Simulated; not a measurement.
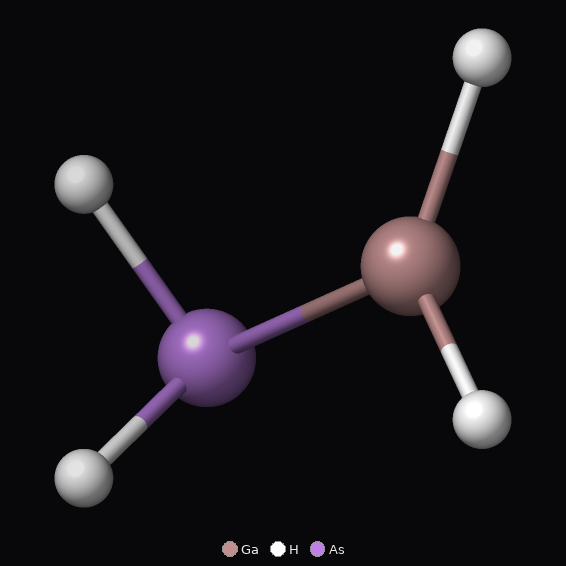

Source: calculation with the program.

A ball-and-stick model of a molecule. Every bond is drawn as one stick, whatever its order.

> What is the molecular formula?

AsGaH₄, 6 atoms: 1 arsenic, 1 gallium and 4 hydrogen.

> Count the bonded pairs by element.

2 Ga–H, 2 As–H, 1 As–Ga. Sticks follow a distance rule.

> What is the point group of this geometry?

Cs.

Cost: the PBE0-D4/def2-TZVP relaxation behind this (6 atoms in its input) took 7.5 s of wall time on 8 threads of Arm Neoverse V1. The host was shared, so the time is rough. The program was a development build.
